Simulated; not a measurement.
# Ba on Rh(111): change of the work function, part 2 of 3

How does one ordered layer of Ba (fcc site) change the work function of Rh(111), and what dipole does each adsorbate carry?

Plane-wave DFT, PBE, built-in PAW.

So far, work function, upper face (eV): step 2 (the clean slab) 5.17.

### Step 3. The covered slab

System of this step: Ba/Rh(111). The cell holds 17 atoms: 16 Rh and 1 Ba. Cell: a = 5.374 Å, b = 5.374 Å, c = 27.908 Å, α = 90.0°, β = 90.0°, γ = 60.0°. Vacuum lies along c.

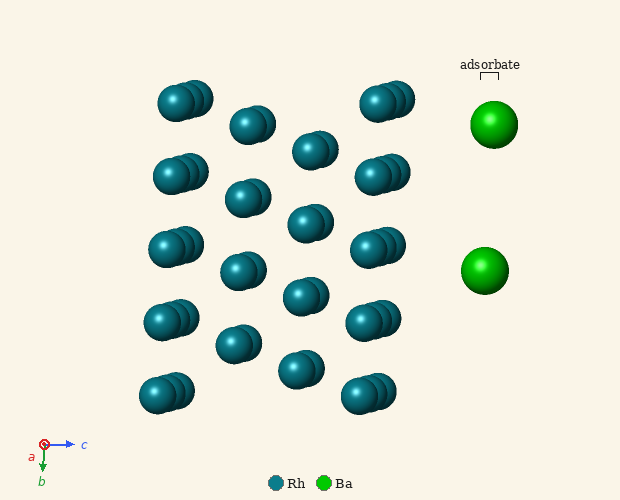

The cell of this step (rhodium blue, barium green). 1×2×1 cells are drawn. Some periodic images of atoms are drawn too.

The clean slab as it ended is repeated in the plane and the adsorbate is set on one face; the cell's size fixes the coverage, and the k-mesh shrinks with it to keep the sampling density about even. Adsorbate and upper layers relax, since the dipole depends on the height.

Contents of input.yaml:

```yaml
crystal:
  lattice:
    - [5.374011537, -1.0e-10, 0.0]
    - [2.6870057685, 4.6540305112, 0.0]
    - [0.0, 0.0, 27.9076367638]
  atoms:
    - { symbol: Rh, position: [0.0, 0.0, 0.3224923728] }
    - { symbol: Rh, position: [0.1666666667, 0.1666666667, 0.4011063752] }
    - { symbol: Rh, position: [0.3333333333, 0.3333333333, 0.479585146] }
    - { symbol: Rh, position: [0.0, 0.0, 0.5580483437] }
    - { symbol: Rh, position: [0.0, 0.5, 0.3224923728] }
    - { symbol: Rh, position: [0.1666666667, 0.6666666667, 0.4011063752] }
    - { symbol: Rh, position: [0.3333333333, 0.8333333333, 0.479585146] }
    - { symbol: Rh, position: [0.0, 0.5, 0.5580483437] }
    - { symbol: Rh, position: [0.5, 0.0, 0.3224923728] }
    - { symbol: Rh, position: [0.6666666667, 0.1666666667, 0.4011063752] }
    - { symbol: Rh, position: [0.8333333333, 0.3333333333, 0.479585146] }
    - { symbol: Rh, position: [0.5, 0.0, 0.5580483437] }
    - { symbol: Rh, position: [0.5, 0.5, 0.3224923728] }
    - { symbol: Rh, position: [0.6666666667, 0.6666666667, 0.4011063752] }
    - { symbol: Rh, position: [0.8333333333, 0.8333333333, 0.479585146] }
    - { symbol: Rh, position: [0.5, 0.5, 0.5580483437] }
    - { symbol: Ba, position: [0.1666666667, 0.1666666667, 0.6775076272] }
kpoints:
  mp_grid: { grid: [6, 6, 1] }
hamiltonian:
  xc: pbe
scf:
  occupations: { method: fermi_dirac, width: 0.1 }
  convergence: { dr2_threshold: 1.0e-08 }
efield:
  axis: 3
  dipole_correction: true
  ramp_position: 0.97
  ramp_width: 0.06
relax:
  f_tol: 0.02
  max_steps: 60
  constraints: [{ sites: [0, 1, 4, 5, 8, 9, 12, 13] }]
output:
  dos: { projected: true, e_range: [-8, 4] }
  write_potential: true
  write_density: true
  volumetric_format: npy
  elf: true
```

Launch:

```sh
dft run input.yaml --threads 4 --pin off --max-ram 6144MiB --backend cpu --events-out ev --progress --plain --runs-dir out
```

Numbers of over 12 decimals in the logs are rounded to 6 here.

What it wrote:

```text
[...]
Crystal: 17 atoms, lattice volume = 697.993 Å³
Basis set: ecut = 420 eV, 13575 PW (Γ), exchange–correlation on 72×72×384 points (8 copies of the dense FFT grid, shifted against one another)
Bands: 170, of which v1, the nominal top of the filled ones, is band 141 counted from 1 (140 counted from 0)
Symmetry: 6 space group operations
[...]
k-points: 7 of 36 (time reversal used)
[...]
SCF iter   1: F=—  HF=-108390.994664 eV  |F-HF|=—  |Δ(HF+E_count)|=         —  Δρ=4.81e-3  dr2=2.47e0  ethr=1.77e-3  p=0.407 e·Å  D=1.06e-1 V/Å  ΔV_dip=-2.95 eV  dr2_dipole=1.51e0  V_vac-E_F(+/−)=2.07/5.01 eV  ⟨swp⟩=9.3  Hψ=5682  notcnv=0  defer=5
[...]
SCF iter  13: F=-108390.943739 eV  HF=-108390.943739 eV  |F-HF|=5.82e-11  |Δ(HF+E_count)|=   1.57e-9  Δρ=3.29e-7  dr2=1.67e-9  ethr=3.55e-12  p=0.345 e·Å  D=8.94e-2 V/Å  ΔV_dip=-2.50 eV  dr2_dipole=9.03e-11  V_vac-E_F(+/−)=2.69/5.18 eV  ⟨swp⟩=9.1  Hψ=7985  notcnv=0
SCF 1 converged in 13 iterations: F = -108390.943739 eV  dr2 = 1.67e-9
[...]
relax step   1: F+E_penalty+E_count = -108390.94373881 eV  Δ(F+E_penalty+E_count) = +0.000e0 eV  max|allowed force component| = 1.435e0 eV/Å  Δτ_max = 0.0000 Å  (13 SCF iters, accepted)
[...]
SCF iter   1: F=—  HF=-108391.301094 eV  |F-HF|=—  |Δ(HF+E_count)|=         —  Δρ=5.31e-3  dr2=2.04e0  ethr=6.70e-4  p=0.345 e·Å  D=8.94e-2 V/Å  ΔV_dip=-2.50 eV  dr2_dipole=4.38e-1  V_vac-E_F(+/−)=2.71/5.20 eV  ⟨swp⟩=1.0  Hψ=4234  notcnv=0  defer=12
[...]
eigensolver tolerance schedule calibrated: the retry pair's looser diagonalisation under-reported the residual by θ = 0.07 (0.11/decade); ethr = c·dr2/N_el runs at the constant in force after the calibration composes with the one it found (an armed cap, an earlier calibration), c = 8.5e-2
[...]
SCF iter   2: F=—  HF=-108391.271346 eV  |F-HF|=—  |Δ(HF+E_count)|=   2.97e-2  Δρ=1.96e-3  dr2=6.16e-2  ethr=6.11e-4  p=0.357 e·Å  D=9.27e-2 V/Å  ΔV_dip=-2.59 eV  dr2_dipole=7.31e-3  V_vac-E_F(+/−)=2.60/5.18 eV  ⟨swp⟩=2.3  Hψ=1252  notcnv=0  defer=12
[...]
SCF iter  12: F=-108391.266568 eV  HF=-108391.266568 eV  |F-HF|=1.63e-8  |Δ(HF+E_count)|=   4.29e-8  Δρ=5.24e-7  dr2=4.95e-9  ethr=3.00e-12  p=0.356 e·Å  D=9.23e-2 V/Å  ΔV_dip=-2.58 eV  dr2_dipole=7.03e-11  V_vac-E_F(+/−)=2.61/5.18 eV  ⟨swp⟩=15.0  Hψ=9742  notcnv=0
SCF 2 converged in 12 iterations: F = -108391.266568 eV  dr2 = 4.95e-9
[...]
relax step   2: F+E_penalty+E_count = -108391.26656781 eV  Δ(F+E_penalty+E_count) = -3.228e-1 eV  max|allowed force component| = 1.432e0 eV/Å  Δτ_max = 0.1952 Å  (12 SCF iters, accepted)
[...]
SCF iter  12: F=-108391.562188 eV  HF=-108391.562188 eV  |F-HF|=1.14e-8  |Δ(HF+E_count)|=   1.07e-7  Δρ=5.91e-7  dr2=7.37e-9  ethr=3.55e-12  p=0.378 e·Å  D=9.80e-2 V/Å  ΔV_dip=-2.74 eV  dr2_dipole=9.29e-10  V_vac-E_F(+/−)=2.44/5.17 eV  ⟨swp⟩=12.4  Hψ=10177  notcnv=0
SCF 3 converged in 12 iterations: F = -108391.562188 eV  dr2 = 7.37e-9
relax step   3: F+E_penalty+E_count = -108391.56218794 eV  Δ(F+E_penalty+E_count) = -2.956e-1 eV  max|allowed force component| = 1.258e0 eV/Å  Δτ_max = 0.1945 Å  (12 SCF iters, accepted)
[...]
relax step   4: F+E_penalty+E_count = -108391.77709378 eV  Δ(F+E_penalty+E_count) = -2.149e-1 eV  max|allowed force component| = 7.936e-1 eV/Å  Δτ_max = 0.1950 Å  (12 SCF iters, accepted)
[...]
relax step   5: F+E_penalty+E_count = -108391.86348802 eV  Δ(F+E_penalty+E_count) = -8.639e-2 eV  max|allowed force component| = 3.168e-1 eV/Å  Δτ_max = 0.1766 Å  (11 SCF iters, accepted)
[...]
relax step   6: F+E_penalty+E_count = -108391.87632154 eV  Δ(F+E_penalty+E_count) = -1.283e-2 eV  max|allowed force component| = 5.065e-2 eV/Å  Δτ_max = 0.0627 Å  (11 SCF iters, accepted)
[...]
relax step   7: F+E_penalty+E_count = -108391.87690886 eV  Δ(F+E_penalty+E_count) = -5.873e-4 eV  max|allowed force component| = 2.306e-2 eV/Å  Δτ_max = 0.0176 Å  (9 SCF iters, accepted)
SCF iter   1: F=—  HF=-108391.875454 eV  |F-HF|=—  |Δ(HF+E_count)|=         —  Δρ=1.97e-4  dr2=2.49e-3  ethr=9.01e-6  p=0.437 e·Å  D=1.13e-1 V/Å  ΔV_dip=-3.16 eV  dr2_dipole=6.82e-4  V_vac-E_F(+/−)=2.00/5.16 eV  ⟨swp⟩=2.0  Hψ=1785  notcnv=0  defer=12
[...]
SCF iter   7: F=-108391.876977 eV  HF=-108391.876977 eV  |F-HF|=1.06e-8  |Δ(HF+E_count)|=   4.28e-8  Δρ=4.56e-7  dr2=3.41e-9  ethr=3.55e-12  p=0.438 e·Å  D=1.13e-1 V/Å  ΔV_dip=-3.17 eV  dr2_dipole=4.92e-11  V_vac-E_F(+/−)=2.00/5.16 eV  ⟨swp⟩=12.0  Hψ=9975  notcnv=0
SCF 8 converged in 7 iterations: F = -108391.876977 eV  dr2 = 3.41e-9
relax step   8: F+E_penalty+E_count = -108391.87697701 eV  Δ(F+E_penalty+E_count) = -6.815e-5 eV  max|allowed force component| = 1.730e-3 eV/Å  Δτ_max = 0.0046 Å  (7 SCF iters, accepted)
NSCF: frozen V_eff on 7 k-points
[...]
SCF converged after 7 iterations
Free energy (F): -108391.876977 eV
[...]
Internal energy: -108390.988673 eV  (E = F + TS)
E sigma→0 (E₀):  -108391.432825 eV
Entropy (-TS):   -0.888304 eV (-52.253 meV/atom)
Fermi energy:    5.453722 eV
Dipole field:    D = 0.113451 V/Å  (p = 0.437620 e·Å, saw-weighted, corrected)
Work function:   Φ+ = 1.9963 eV   Φ− = 5.1625 eV
[...]
--- Forces (eV/Å), atoms counted from 1 ---
  atom   1  Rh     0.01538895     0.00888481     0.05615723
  atom   2  Rh     0.00000000     0.00000000     0.06315820
  atom   3  Rh    -0.00019667    -0.00011355    -0.00018595
  atom   4  Rh     0.00048608     0.00028064    -0.00025660
  atom   5  Rh    -0.00000000    -0.01776963     0.05615723
  atom   6  Rh     0.11055669    -0.06382994    -0.11146243
  atom   7  Rh     0.00000000     0.00022710    -0.00018595
  atom   8  Rh    -0.00000000    -0.00056127    -0.00025660
  atom   9  Rh    -0.01538895     0.00888481     0.05615723
  atom  10  Rh     0.00000000     0.12765987    -0.11146243
  atom  11  Rh     0.00019667    -0.00011355    -0.00018595
  atom  12  Rh    -0.00048608     0.00028064    -0.00025660
  atom  13  Rh     0.00000000    -0.00000000     0.10284190
  atom  14  Rh    -0.11055669    -0.06382994    -0.11146243
  atom  15  Rh     0.00000000     0.00000000     0.00172969
  atom  16  Rh     0.00000000    -0.00000000     0.00016202
  atom  17  Ba     0.00000000    -0.00000000    -0.00065711
  max |Σ_I F_I| component: 8.56e-6 eV/Å
--- Band table (eV; the first three rows and the last of 7) ---
  k-point 0: bands = [... 137 lower, 5.8070, 5.8983, 5.8983, 5.9189, 6.0783, 6.0783, 6.0865, 6.2361, ... 25 higher]
  k-point 1: bands = [... 137 lower, 5.6519, 5.6978, 5.7144, 5.7217, 5.8224, 5.8425, 5.8427, 5.9212, ... 25 higher]
  k-point 2: bands = [... 137 lower, 5.0100, 5.2027, 5.3182, 5.3533, 5.4090, 5.4726, 5.5053, 5.5188, ... 25 higher]
  k-point 6: bands = [... 137 lower, 5.1666, 5.1892, 5.1958, 5.2438, 5.2786, 5.5127, 5.5629, 5.6058, ... 25 higher]
--- Relaxed structure (8 steps of the walk, 8 accepted, 0 SCFs on fresh bases) ---
  F+E_penalty+E_count = -108391.87697701 eV   max|allowed force component| = 1.730e-3 eV/Å
  atoms:
    - { symbol: Rh, position: [-1.795949010449182e-17, -1.7959490104491818e-17, 0.3224923728] }
    - { symbol: Rh, position: [0.166667, 0.166667, 0.4011063752] }
    - { symbol: Rh, position: [0.333673, 0.333673, 0.480478] }
    - { symbol: Rh, position: [-0.00274899, -0.00274899, 0.558740] }
    - { symbol: Rh, position: [0.0, 0.500000, 0.3224923728] }
    - { symbol: Rh, position: [0.166667, 0.666667, 0.4011063752] }
    - { symbol: Rh, position: [0.333673, 0.832655, 0.480478] }
    - { symbol: Rh, position: [-0.00274899, 0.505498, 0.558740] }
    - { symbol: Rh, position: [0.500000, -1.7959490104895715e-17, 0.3224923728] }
    - { symbol: Rh, position: [0.666667, 0.166667, 0.4011063752] }
    - { symbol: Rh, position: [0.832655, 0.333673, 0.480478] }
    - { symbol: Rh, position: [0.505498, -0.00274899, 0.558740] }
    - { symbol: Rh, position: [0.500000, 0.500000, 0.3224923728] }
    - { symbol: Rh, position: [0.666667, 0.666667, 0.4011063752] }
    - { symbol: Rh, position: [0.833333, 0.833333, 0.478143] }
    - { symbol: Rh, position: [0.500000, 0.500000, 0.562255] }
    - { symbol: Ba, position: [0.166667, 0.166667, 0.648316] }
```

Run time: 4.4 min. Hardware: 4 threads of Arm Neoverse V1, shared host; peak memory 2.8 GiB; 17 min of CPU time.

Step by step:

```csv
step,energy less that of the first step (eV),largest force component (eV/Å)
1,0.0000,1.4349
2,-0.3228,1.4320
3,-0.6184,1.2577
4,-0.8334,0.7936
5,-0.9197,0.3168
6,-0.9326,0.0506
7,-0.9332,0.0231
8,-0.9332,0.0017
```

Forces are held to the 6 operations that the run works with; a distortion that breaks them can't arise in this run.

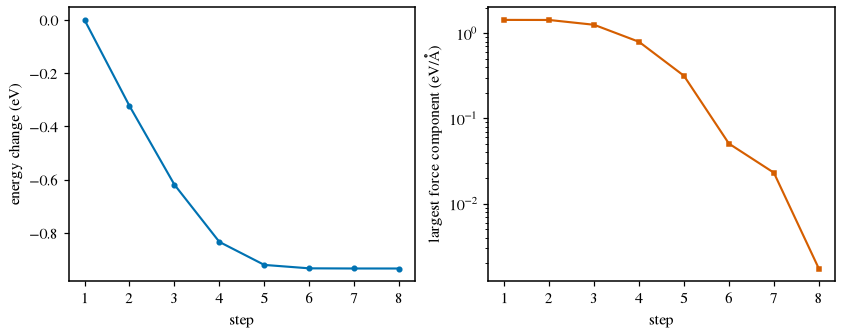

Energy and largest force along the relaxation.

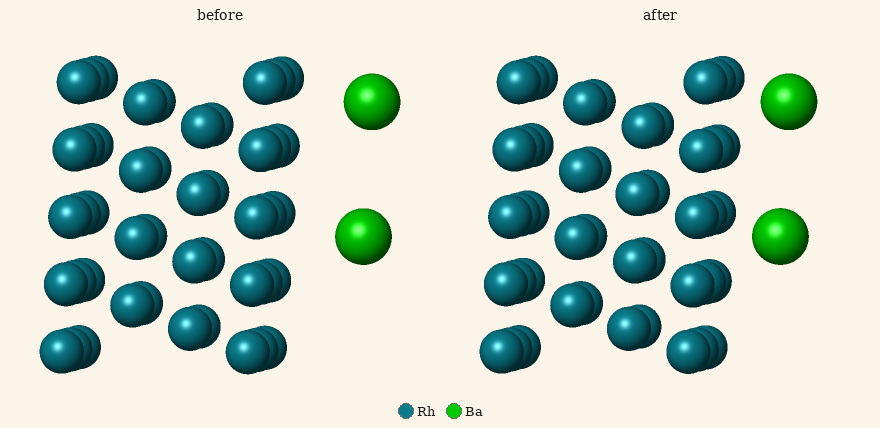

The structure before and after the relaxation, drawn at the same scale.

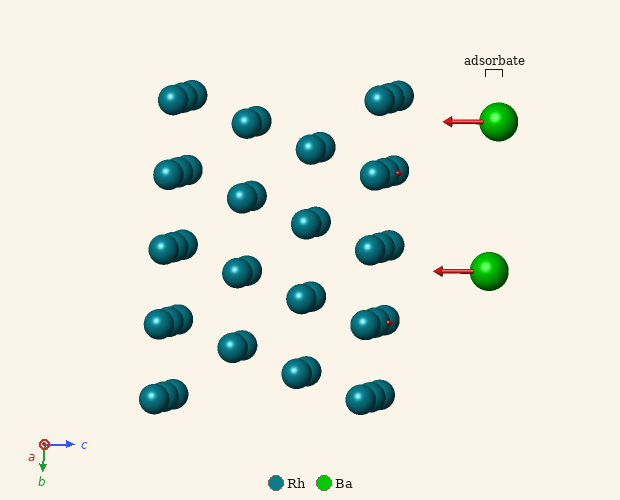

Displacements in the relaxation, exaggerated; the longest in the cell stands for 0.81 Å. 1×2×1 cells are drawn. Some periodic images of atoms are drawn too.

The atoms that moved most (Å):

```csv
atom,dx,dy,dz,length
Ba17,0.000,0.000,-0.815,0.815
Rh16,0.000,0.000,0.117,0.117
Rh15,0.000,0.000,-0.040,0.040
Rh8,0.000,0.026,0.019,0.032
Rh4,-0.022,-0.013,0.019,0.032
Rh12,0.022,-0.013,0.019,0.032
Rh3,0.003,0.002,0.025,0.025
Rh7,0.000,-0.003,0.025,0.025
```

The relaxed structure:

```xyz
17
Lattice="5.3740 0.0000 0.0000 2.6870 4.6540 0.0000 0.0000 0.0000 27.9076" Properties=species:S:1:pos:R:3
Rh    0.0000    0.0000    9.0000
Rh    1.3435    0.7757   11.1939
Rh    2.6897    1.5529   13.4090
Rh   -0.0222   -0.0128   15.5931
Rh    1.3435    2.3270    9.0000
Rh    2.6870    3.1027   11.1939
Rh    4.0305    3.8752   13.4090
Rh    1.3435    2.3526   15.5931
Rh    2.6870    0.0000    9.0000
Rh    4.0305    0.7757   11.1939
Rh    5.3713    1.5529   13.4090
Rh    2.7092   -0.0128   15.5931
Rh    4.0305    2.3270    9.0000
Rh    5.3740    3.1027   11.1939
Rh    6.7175    3.8784   13.3438
Rh    4.0305    2.3270   15.6912
Ba    1.3435    0.7757   18.0930
```

Numbers from this step:

```yaml
energy_at_zero_smearing: -108391.4328 eV
work_function_upper_face: 1.996 eV
work_function_lower_face: 5.162 eV
dipole_along_the_normal: 0.4376 e·Å
step_between_the_vacuum_levels: -3.166 eV
```

Running mean over 2.194 Å of the planar mean; the ramp of the sawtooth is left out. Table of electron's electrostatic potential energy less the Fermi level by z:

```csv
z (Å),electron's electrostatic potential energy less the Fermi level (eV)
4,5.16
5,5.16
6,5.09
7,4.16
8,-5.58
9,-12.7
10,-13.1
11,-13.2
12,-13.2
13,-13.2
14,-12.9
15,-12.7
16,-12.1
17,-4.02
18,-2.60
19,-1.72
20,0.914
21,1.75
22,1.94
23,1.98
24,1.99
```

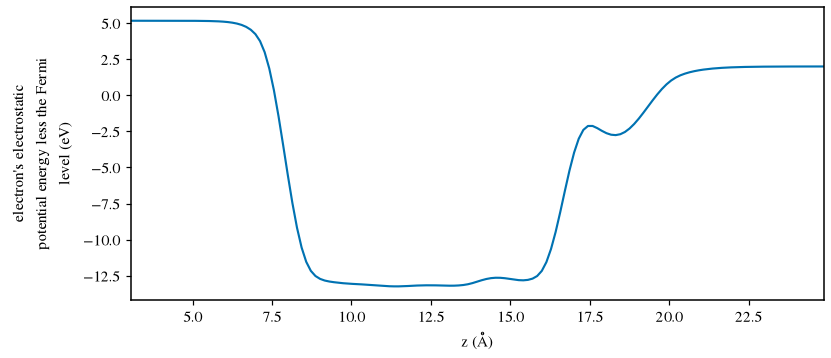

Electron's electrostatic potential energy less the Fermi level against z.

(Part 2 of 3 ends here.)

[Logs are printed without paths, hosts, clocks, repeated set-up lines and the standing remarks that a program may print on its own settings, such as how far it seeks lower states.]

[Hosts, paths, dates, database ids (printed as entryN), source tags and the programs' standing remarks are cut or masked in the printed files.]

[Maps of the electrostatic potential energy from the program leave out the sawtooth potential of an applied field or a dipole correction, so their vacuum need not be flat; planar profiles and work functions include it.]
